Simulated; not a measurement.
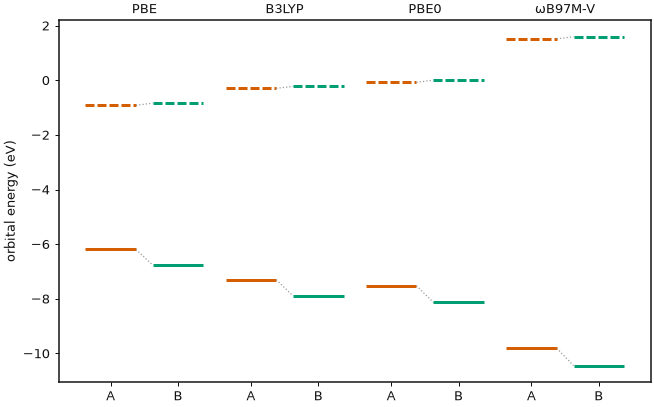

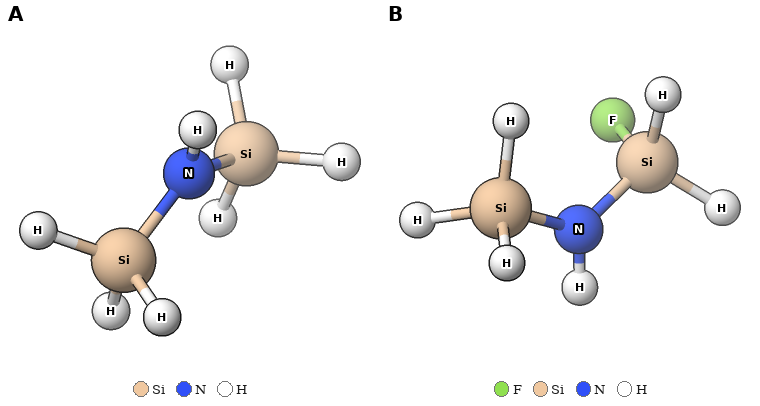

One change: A, Si₂NH₇ (SMILES [SiH3]N[SiH3]), becomes B, Si₂NH₆F (SMILES F[SiH2]N[SiH3]). H on Si is replaced by F. HOMO (solid) and LUMO (dashed) computed in def2-TZVPP at PBE0-D4/def2-TZVP geometries, both minima by their frequencies, gas phase. Empty levels above zero depend strongly on the basis.

What does the change do to HOMO and LUMO?

Answer. PBE: the HOMO falls by 0.57 eV, the LUMO rises by 0.08 eV, and the separation goes from 5.28 to 5.93 eV. B3LYP: the HOMO falls by 0.59 eV, the LUMO rises by 0.07 eV, and the separation goes from 7.01 to 7.67 eV. PBE0: the HOMO falls by 0.61 eV, the LUMO rises by 0.08 eV, and the separation goes from 7.44 to 8.13 eV. ωB97M-V: the HOMO falls by 0.64 eV, the LUMO rises by 0.08 eV, and the separation goes from 11.32 to 12.04 eV.

Do the functionals agree on the effect?

Answer. They agree on the direction for both levels; the HOMO shift lies between −0.64 and −0.57 eV and the LUMO shift between 0.07 and 0.08 eV, while the separations themselves differ by up to 6.1 eV between functionals.

Known limits of this run: one conformer of each flexible molecule.
